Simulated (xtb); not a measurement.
**GFN0-xTB run of C3H4BrF (SMILES C/C=C(/F)Br)**

Aim: the electronic atomisation energy of C3H4BrF at GFN0-xTB, from 5 runs. 

Program for the calculation: xtb 6.7.1.

10 further runs of the same task are left out: 10 set aside as unsound or not needed.

## (1) The system as given

C3H4BrF has 9 atoms, charge 0, and is taken as a singlet. SMILES: `C/C=C(/F)Br`. The shape is that of a GFN2-xTB optimisation.

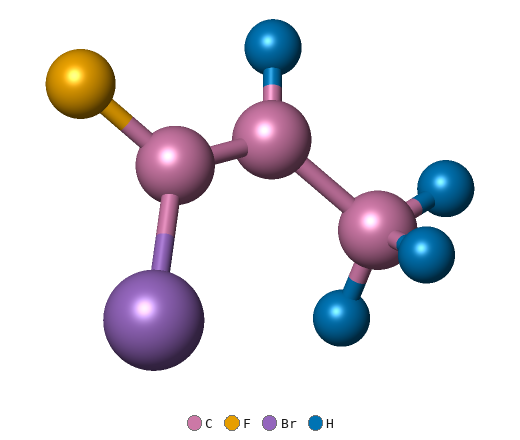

The structure, seen from a chosen angle (carbon pink, fluorine amber, bromine purple, hydrogen blue).

## (2) Energy and forces at GFN0-xTB

Input file geom.xyz:

```xyz
9

C     -0.84481000    -0.73721000    -0.32301000
C      0.19146000    -0.14640000     0.57222000
C      0.93731000     0.89222000     0.24082000
F      1.86356000     1.41584000     1.04723000
Br     0.82982000     1.80968000    -1.41264000
H     -1.32640000    -1.58163000     0.15933000
H     -0.39762000    -1.07346000    -1.25797000
H     -1.60264000     0.00444000    -0.57366000
H      0.34932000    -0.58347000     1.54767000
```

Launch:

```console
$ xtb geom.xyz --grad --uhf 0 --gfn 0 | tee xtb.out
```

What it wrote:

```text
* xtb version 6.7.1
[...]
          :  # basis functions                  34          :
[...]
          :  # electrons                        30          :
[...]
 Zeroth order Hamiltonian       ...        0 min,  0.000 sec ( 13.509%)
[...]
         ::                     SUMMARY                     ::
         :::::::::::::::::::::::::::::::::::::::::::::::::::::
         :: total energy             -16.046363283849 Eh    ::
         :: gradient norm              0.022774078724 Eh/a0 ::
         :: HOMO-LUMO gap              4.249728908703 eV    ::
         ::.................................................::
         :: H0 energy                -16.149312724737 Eh    ::
         :: repulsion energy           0.166686160856 Eh    ::
         :: electrostat energy        -0.048646003952 Eh    ::
         :: -> Gsolv                   0.000000000000 Eh    ::
         ::    -> Gsasa                0.000000000000 Eh    ::
         ::    -> Gshift               0.000000000000 Eh    ::
         :: dispersion energy         -0.002238156817 Eh    ::
         :: short-range corr.         -0.012852559198 Eh    ::
         :: add. restraining           0.000000000000 Eh    ::
         :: total charge              -0.000000000000 e     ::
         :::::::::::::::::::::::::::::::::::::::::::::::::::::
[...]
        15        2.0000           -0.4018362             -10.9345 (HOMO)
        16                         -0.2456615              -6.6848 (LUMO)
[...]
          | TOTAL ENERGY              -16.046363283849 Eh   |
          | GRADIENT NORM               0.022774078724 Eh/α |
          | HOMO-LUMO GAP               4.249728908703 eV   |
           -------------------------------------------------
[...]
```

Standard error:

```text
normal termination of xtb
```

Wall time 0.052 s (1 thread of Intel Xeon Platinum 8375C at 2.90GHz (Ice Lake), shared host).

## (3) The Br atom: the energy at GFN0-xTB

Input file input.inp:

```
$chrg 0
$spin 1
$end
```

Input file input.xyz:

```xyz
1

Br     0.00000     0.00000     0.00000
```

Run the same way, it converges to -3.60154 Eh (log not shown).

## (4) The C atom: the energy at GFN0-xTB

Input file .CHRG:

```
0
```

Input file .UHF:

```
2
```

Input file coord:

```
$coord angs
     0.0000000     0.0000000     0.0000000  C
$end
```

Launch:

```console
$ xtb --gfn 0 --json -- coord > out.txt 2> xtb.err
```

What it wrote:

```text
* xtb version 6.7.1
[...]
          :  # basis functions                   4          :
[...]
          :  # electrons                         4          :
[...]
 Zeroth order Hamiltonian       ...        0 min,  0.000 sec ( 19.055%)
[...]
         ::                     SUMMARY                     ::
         :::::::::::::::::::::::::::::::::::::::::::::::::::::
         :: total energy              -1.879860475670 Eh    ::
         :: gradient norm              0.000000000000 Eh/a0 ::
         :: HOMO-LUMO gap              0.000000000000 eV    ::
         ::.................................................::
         :: H0 energy                 -1.879860475670 Eh    ::
         :: repulsion energy           0.000000000000 Eh    ::
         :: electrostat energy         0.000000000000 Eh    ::
         :: -> Gsolv                   0.000000000000 Eh    ::
         ::    -> Gsasa                0.000000000000 Eh    ::
         ::    -> Gshift               0.000000000000 Eh    ::
         :: dispersion energy          0.000000000000 Eh    ::
         :: short-range corr.          0.000000000000 Eh    ::
         :: add. restraining           0.000000000000 Eh    ::
         :: total charge               0.000000000000 e     ::
         :::::::::::::::::::::::::::::::::::::::::::::::::::::
[...]
         3        0.6667           -0.3600528              -9.7975 (HOMO)
         4        0.6667           -0.3600528              -9.7975 (LUMO)
[...]
          | TOTAL ENERGY               -1.879860475670 Eh   |
          | GRADIENT NORM               0.000000000000 Eh/α |
          | HOMO-LUMO GAP               0.000000000000 eV   |
           -------------------------------------------------
[...]
```

Standard error:

```text
normal termination of xtb
```

Run time: 0.04 s. Hardware: 1 thread of Intel Xeon Platinum 8375C at 2.90GHz (Ice Lake), shared host.

## (5) The F atom: the energy at GFN0-xTB

Input file geom.xyz:

```xyz
1
F
F      0.00000000     0.00000000     0.00000000
```

Run the same way, it converges to -3.78100 Eh (log not shown).

## (6) The H atom: the energy at GFN0-xTB

Input file mol.coord:

```
$coord
      0.000000000000      0.000000000000      0.000000000000  h
$end
```

Run the same way, it converges to -0.43814 Eh (log not shown).

## (7) Results

Level: GFN0-xTB.

```
                                quantity         value
                  molecule: total energy  -16.04636 Eh
                 molecule: dipole moment        1.41 D
                   molecule: HOMO energy     -10.93 eV
                   molecule: LUMO energy      -6.68 eV
                 molecule: HOMO–LUMO gap       4.25 eV
             molecule: dispersion energy  -5.88 kJ/mol
      molecule: largest force on an atom    0.750 eV/Å
molecule: mean polarisability (D4 model)    58.6 bohr³
                   Br atom: total energy   -3.60154 Eh
                  Br atom: dipole moment        0.00 D
    Br atom: HOMO energy (partly filled)     -11.63 eV
                    Br atom: LUMO energy      -1.16 eV
 Br atom: mean polarisability (D4 model)    20.8 bohr³
                    C atom: total energy   -1.87986 Eh
                   C atom: dipole moment        0.00 D
     C atom: HOMO energy (partly filled)      -9.80 eV
                     C atom: LUMO energy      -9.80 eV
  C atom: mean polarisability (D4 model)    12.3 bohr³
                    F atom: total energy   -3.78100 Eh
                   F atom: dipole moment        0.00 D
     F atom: HOMO energy (partly filled)     -12.10 eV
  F atom: mean polarisability (D4 model)     3.6 bohr³
                    H atom: total energy   -0.43814 Eh
                   H atom: dipole moment        0.00 D
     H atom: HOMO energy (partly filled)     -11.92 eV
  H atom: mean polarisability (D4 model)     5.0 bohr³
           electronic atomisation energy     34.604 eV
```

What this shows: The method runs without spin polarisation, so open shells lack the exchange term that lowers high spin: such energies come out too high. The largest force (molecule) is 0.75 eV/Å: the shape isn't a stationary point for this species at this level. Taking the molecule apart into free atoms costs 34.60 eV (3339 kJ/mol), before zero-point energy and without spin-orbit coupling. Tight-binding and semi-empirical models aren't fitted to free atoms, so this value can be far from the true one.
